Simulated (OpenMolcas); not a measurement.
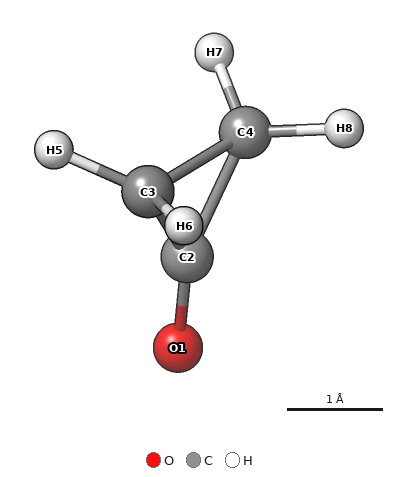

Fig. 1: The input geometry (ball-and-stick view, seen at a tilt; atoms are numbered from 1 in the order of the input).

**Single-point calculation, with input and output: C3H4O (part 1 of 3)**

System: C3H4O, SMILES O=C1CC1.
Method: HF/6-31G*, UHF (OpenMolcas 26.06).

The geometry comes from this level: PBE0-D4/def2-TZVP.

**The input**
```
* C3H4O Hartree-Fock

&GATEWAY
 BasisSet
 O.6-31G*....
 O1 -1.866360 0.508710 0.864370 angstrom
 End of Basis
 BasisSet
 C.6-31G*....
 C2 -0.817550 0.222830 0.378650 angstrom
 C3 0.531030 0.648400 0.010540 angstrom
 C4 0.011210 -0.796200 -0.261680 angstrom
 End of Basis
 BasisSet
 H.6-31G*....
 H5 0.656030 1.307070 -0.842670 angstrom
 H6 1.269970 0.777560 0.794590 angstrom
 H7 -0.199200 -1.069440 -1.290510 angstrom
 H8 0.414850 -1.598930 0.346710 angstrom
 End of Basis

&SEWARD

&SCF
 UHF
 Scramble=0.25
 PrOrbitals=1 2
```

Run as:
```bash
export MOLCAS_MEM=1860
pymolcas step1.input > step1.log
```

**Log**
```
--- Start Module: gateway ---

                                              &GATEWAY

                       available to each process: 1.9 GB of memory, 1 thread

++    Symmetry information:
      ---------------------

                    Character Table for C1

                             E
                    a        1  x, y, xy, Rz, z, xz, Ry, yz, Rx, I
--

++    Basis set information:
      ----------------------

      Basis set label: O.6-31G**....

      Electronic valence basis set:
      ------------------
      Associated Effective Charge   8.000000 au
      Associated Actual Charge      8.000000 au
      Nuclear Model: Point charge

      Shell  nPrim  nBasis  Cartesian Spherical Contaminant
         s      10       3        X
         p       4       2        X
         d       1       1        X

      Basis set label: C.6-31G**....

      Electronic valence basis set:
      ------------------
      Associated Effective Charge   6.000000 au
      Associated Actual Charge      6.000000 au
      Nuclear Model: Point charge

      Shell  nPrim  nBasis  Cartesian Spherical Contaminant
         s      10       3        X
         p       4       2        X
         d       1       1        X

      Basis set label: H.6-31G....

      Electronic valence basis set:
      ------------------
      Associated Effective Charge   1.000000 au
      Associated Actual Charge      1.000000 au
      Nuclear Model: Point charge

      Shell  nPrim  nBasis  Cartesian Spherical Contaminant
         s       4       2        X
--

++    Molecular structure info:
      -------------------------

                    ************************************************
                    **** Cartesian Coordinates / bohr, angstrom ****
                    ************************************************

     Center  Label                x              y              z                     x              y              z
        1      O1              -3.526909       0.961323       1.633423             -1.866360       0.508710       0.864370
        2      C2              -1.544946       0.421088       0.715545             -0.817550       0.222830       0.378650
        3      C3               1.003501       1.225298       0.019918              0.531030       0.648400       0.010540
        4      C4               0.021184      -1.504600      -0.494504              0.011210      -0.796200      -0.261680
        5      H5               1.239717       2.470004      -1.592416              0.656030       1.307070      -0.842670
        6      H6               2.399895       1.469375       1.501557              1.269970       0.777560       0.794590
        7      H7              -0.376433      -2.020949      -2.438710             -0.199200      -1.069440      -1.290510
        8      H8               0.783953      -3.021540       0.655187              0.414850      -1.598930       0.346710

                    ***************************************
                    *    InterNuclear Distances / bohr    *
                    ***************************************

               1 O1            2 C2            3 C3            4 C4            5 H5            6 H6
    1 O1       0.000000
    2 C2       2.250007        0.000000
    3 C3       4.816399        2.761383        0.000000
    4 C4       4.816410        2.761386        2.946510        0.000000
    5 H5       5.950032        4.156812        2.050539        4.299734        0.000000
    6 H6       5.950002        4.156741        2.050548        4.299658        3.452527        0.000000
    7 H7       5.949933        4.156716        4.299674        2.050526        4.847352        5.951141
    8 H8       5.950098        4.156813        4.299698        2.050539        5.951176        4.847260

               7 H7            8 H8
    7 H7       0.000000
    8 H8       3.452518        0.000000

                    *******************************************
                    *    InterNuclear Distances / angstrom    *
                    *******************************************

               1 O1            2 C2            3 C3            4 C4            5 H5            6 H6
    1 O1       0.000000
    2 C2       1.190653        0.000000
    3 C3       2.548729        1.461261        0.000000
    4 C4       2.548735        1.461262        1.559226        0.000000
    5 H5       3.148621        2.199690        1.085098        2.275321        0.000000
    6 H6       3.148605        2.199653        1.085103        2.275281        1.826998        0.000000
    7 H7       3.148569        2.199639        2.275289        1.085092        2.565108        3.149208
    8 H8       3.148656        2.199691        2.275302        1.085099        3.149227        2.565060

               7 H7            8 H8
    7 H7       0.000000
    8 H8       1.826994        0.000000

                    **************************************
                    *    Valence Bond Angles / degree    *
                    **************************************
                          Atom centers                 Phi
                      1 O1       2 C2       3 C3       147.76
                      1 O1       2 C2       4 C4       147.76
                      3 C3       2 C2       4 C4        64.49
                      2 C2       3 C3       4 C4        57.76
                      2 C2       3 C3       5 H5       118.76
                      2 C2       3 C3       6 H6       118.76
                      4 C4       3 C3       5 H5       117.61
                      4 C4       3 C3       6 H6       117.61
                      5 H5       3 C3       6 H6       114.67
                      2 C2       4 C4       3 C3        57.76
                      2 C2       4 C4       7 H7       118.76
                      2 C2       4 C4       8 H8       118.76
                      3 C3       4 C4       7 H7       117.61
                      3 C3       4 C4       8 H8       117.61
                      7 H7       4 C4       8 H8       114.67

           ***************************************************************
           *              Valence Dihedral Angles / degree               *
           ***************************************************************
                    Atom centers                       Phi1     Phi2     Theta
           1 O1       2 C2       3 C3       4 C4        147.76    57.76  -180.00
           1 O1       2 C2       3 C3       5 H5        147.76   118.76   -73.80
           1 O1       2 C2       3 C3       6 H6        147.76   118.76    73.81
           4 C4       2 C2       3 C3       5 H5         64.49   118.76   106.20
           4 C4       2 C2       3 C3       6 H6         64.49   118.76  -106.19
           1 O1       2 C2       4 C4       3 C3        147.76    57.76   180.00
           1 O1       2 C2       4 C4       7 H7        147.76   118.76    73.80
           1 O1       2 C2       4 C4       8 H8        147.76   118.76   -73.81
           3 C3       2 C2       4 C4       7 H7         64.49   118.76  -106.19
           3 C3       2 C2       4 C4       8 H8         64.49   118.76   106.19
           2 C2       3 C3       4 C4       7 H7         57.76   117.61   108.18
           2 C2       3 C3       4 C4       8 H8         57.76   117.61  -108.18
           5 H5       3 C3       4 C4       7 H7        117.61   117.61    -0.00
           5 H5       3 C3       4 C4       8 H8        117.61   117.61   143.63
           6 H6       3 C3       4 C4       7 H7        117.61   117.61  -143.64
           6 H6       3 C3       4 C4       8 H8        117.61   117.61    -0.00
           2 C2       4 C4       3 C3       5 H5         57.76   117.61  -108.18
           2 C2       4 C4       3 C3       6 H6         57.76   117.61   108.18
--

            Nuclear Potential Energy            109.32271530 au

--- Stop Module: gateway /rc=_RC_ALL_IS_WELL_ ---

--- Start Module: seward ---

                                              &SEWARD

                       available to each process: 1.9 GB of memory, 1 thread

               SEWARD will generate:
                  Multipole Moment integrals up to order  2
                  Kinetic Energy integrals
                  Nuclear Attraction integrals (point charge)
                  One-Electron Hamiltonian integrals
                  Velocity integrals
                  Orbital angular momentum around ( -1.0455   0.2850   0.4842 )
                  Velocity quadrupole around ( -1.0455   0.2850   0.4842 )
                  Two-Electron Repulsion integrals

                   Integrals are discarded if absolute value <: 1.00E-14
                   Integral cutoff threshold is set to       <: 1.00E-16

            Nuclear Potential Energy            109.32271530 au

      Basis set specifications :
      Symmetry species         a
      Basis functions           68

--- Stop Module: seward /rc=_RC_ALL_IS_WELL_ ---
--- Module seward spent 1 second ---

--- Start Module: scf ---

                                                &SCF

                       available to each process: 1.9 GB of memory, 1 thread

++    Input section:
      --------------

      Header of the integral files:

      Cartesian coordinates in angstrom:
      -----------------------------------------------------
      No.  Label        X            Y            Z
      -----------------------------------------------------
       1   O1        -1.86636000   0.50871000   0.86437000
       2   C2        -0.81755000   0.22283000   0.37865000
       3   C3         0.53103000   0.64840000   0.01054000
       4   C4         0.01121000  -0.79620000  -0.26168000
       5   H5         0.65603000   1.30707000  -0.84267000
       6   H6         1.26997000   0.77756000   0.79459000
       7   H7        -0.19920000  -1.06944000  -1.29051000
       8   H8         0.41485000  -1.59893000   0.34671000
      -----------------------------------------------------
      Nuclear repulsion energy =  109.32271530
--

++    Orbital specifications:
      -----------------------

      Symmetry species               1
                                     a
      Frozen orbitals                0
      Occupied orbitals alpha       15
      Occupied orbitals beta        15
      Secondary orbitals alpha      53
      Secondary orbitals beta       53
      Deleted orbitals               0
      Total number of orbitals      68
      Number of basis functions     68
--

      Molecular charge                           0.000

++    Optimization specifications:
      ----------------------------

      SCF Algorithm: Conventional USCF
      D(i)-D(i-1) density differences are used
      Number of density matrices in core                 5
      Maximum number of NDDO SCF iterations            400
      Maximum number of HF SCF iterations              400
      Threshold for SCF energy change             1.00E-09
      Threshold for density matrix                1.00E-04
      Threshold for Fock matrix                   1.50E-04
      Threshold for linear dependence             1.00E-09
      Threshold at which DIIS is turned on        1.50E-01
      Maximum depth in the DIIS procedure                5
      Maximum depth in the BFGS Hessian update          30
      Threshold at which QNR/C2DIIS is turned on  7.50E-02
      Threshold for Norm(delta) (QNR/C2DIIS)      1.00E-03
      All orbitals punched on: UHFORB
--

      Input vectors read from INPORB
      Orbital file label: *Guess orbitals
      Start orbitals are scrambled in order to introduce symmetry breaking

++ Convergence information
                               UHF SCF        iterations: Energy and convergence statistics

Iter     Tot. SCF        One-elec.       Two-elec.     Energy      Max Dij or  Max Fij      DNorm      TNorm      AccCon     Time
         Energy          Energy          Energy        Change      Delta Norm                                                in Sec.
   1  -190.149409749  -470.535365420   171.063240369   0.00E+00    4.71E-01*   1.67E-01*    5.99E+00   1.79E+02   None         0.
   2  -179.905930381  -456.547469431   167.318823748   1.02E+01*   4.98E-01*   4.19E-01*    5.61E+01   1.79E+02   EDIIS        0.
   3  -190.504806395  -476.474561174   176.647039477  -1.06E+01*   4.04E-01*   1.49E-01*    2.47E+00   1.83E+02   EDIIS        0.
   4  -190.610459182  -474.686554910   174.753380426  -1.06E-01*   9.93E-02*   6.91E-02*    1.47E+00   1.81E+02   EDIIS        0.
   5  -190.716873860  -475.007223144   174.967633982  -1.06E-01*   5.05E-02*   1.51E-02*    4.58E-01   1.81E+02   c2DIIS       0.
   6  -190.724406834  -475.186296380   175.139174244  -7.53E-03*   4.67E-02*   9.60E-03*    1.37E-01   1.81E+02   QNRc2DIIS    0.
   7  -190.724982728  -475.102917263   175.055219233  -5.76E-04*   1.06E-01*   7.41E-03*    7.41E-02   1.81E+02   QNRc2DIIS    0.
   8  -190.725564856  -475.103010043   175.054729885  -5.82E-04*   3.05E-02*   2.34E-03*    1.53E-01   1.81E+02   QNRc2DIIS    0.
   9  -190.725669505  -475.133210775   175.084825968  -1.05E-04*   3.25E-02*   1.35E-03*    4.33E-02   1.81E+02   QNRc2DIIS    0.
  10  -190.725737572  -475.128480664   175.080027790  -6.81E-05*   7.07E-03*   6.91E-04*    5.27E-02   1.81E+02   QNRc2DIIS    0.
  11  -190.725745581  -475.134168367   175.085707483  -8.01E-06*   7.09E-03*   4.29E-04*    1.11E-02   1.81E+02   QNRc2DIIS    0.
  12  -190.725749154  -475.132558738   175.084094282  -3.57E-06*   1.80E-03*   1.14E-04     9.71E-03   1.81E+02   QNRc2DIIS    0.
  13  -190.725749483  -475.131834641   175.083369856  -3.29E-07*   9.91E-04    6.28E-05     2.77E-03   1.81E+02   QNRc2DIIS    0.
  14  -190.725749571  -475.132219527   175.083754654  -8.81E-08*   4.30E-04    4.16E-05     1.58E-03   1.81E+02   QNRc2DIIS    0.
  15  -190.725749600  -475.132214087   175.083749185  -2.92E-08*   7.54E-04    3.35E-05     5.09E-04   1.81E+02   QNRc2DIIS    0.
  16  -190.725749634  -475.132225186   175.083760250  -3.42E-08*   1.04E-03*   3.10E-05     8.39E-04   1.81E+02   QNRc2DIIS    0.
  17  -190.725749667  -475.132150861   175.083685892  -3.28E-08*   8.34E-04    1.87E-05     1.10E-03   1.81E+02   QNRc2DIIS    0.
  18  -190.725749683  -475.132176755   175.083711771  -1.56E-08*   9.81E-05    6.03E-06     8.94E-04   1.81E+02   QNRc2DIIS    0.
  19  -190.725749683  -475.132183572   175.083718587  -6.86E-10    3.12E-05    2.74E-06     1.28E-04   1.81E+02   QNRc2DIIS    0.

       Convergence after  19 Iterations
--

 *****************************************************************************************************************************
 *                                             SCF/KS-DFT Program, Final results                                             *
 *                                                       Final Results                                                       *
 *****************************************************************************************************************************

::    Total SCF energy                               -190.7257496832
      One-electron energy                            -475.1321835725
      Two-electron energy                             175.0837185872
      Nuclear repulsion energy                        109.3227153020
      Kinetic energy (interpolated)                   190.3632659650
      Virial theorem                                    1.0019041684
      Total spin, S(S+1)                                0.0000000000
      Total spin, S                                     0.0000000000
      Max non-diagonal density matrix element           0.0000142603
      Max non-diagonal Fock matrix element              0.0000026136

      All orbitals with orbital energies smaller than  E(LUMO)+0.5 are printed
```

Time and hardware: the OpenMolcas run behind this (8 atoms in its input) needed 4.5 s of wall time on one thread of Arm Neoverse V1. The host was shared with other jobs, which can slow a run.
